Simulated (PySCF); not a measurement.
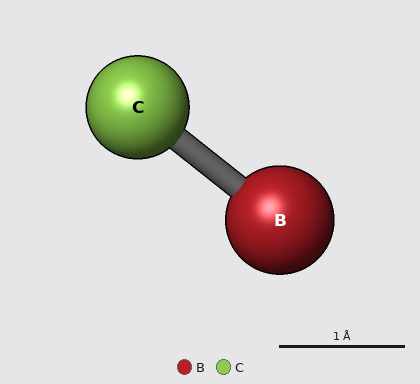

A diatomic species, drawn at its LC-wPBE/aug-cc-pVDZ(-PP) (UKS) bond length. State: charge +1, triplet. Singly occupied orbitals: π↑↑. Program: PySCF 2.14.0; B aug-cc-pVDZ, C aug-cc-pVDZ; non-relativistic.

Give the equilibrium distance, the harmonic wavenumber and the dissociation energy to ground-configuration atoms with LC-wPBE/aug-cc-pVDZ(-PP) (UKS); TPSS/cc-pVTZ(-PP) (UKS).

The species is CB(+).

```json
{"level": "LC-wPBE/aug-cc-pVDZ(-PP) (UKS)", "r_e (Å)": "1.468", "ω_e (cm⁻¹)": "1306", "D_e (eV)": "2.68"}
{"level": "TPSS/cc-pVTZ(-PP) (UKS)", "r_e (Å)": "1.490", "ω_e (cm⁻¹)": "1195", "D_e (eV)": "2.97"}
```

The determinant isn't a pure spin state (⟨S²⟩ up to 2.86).
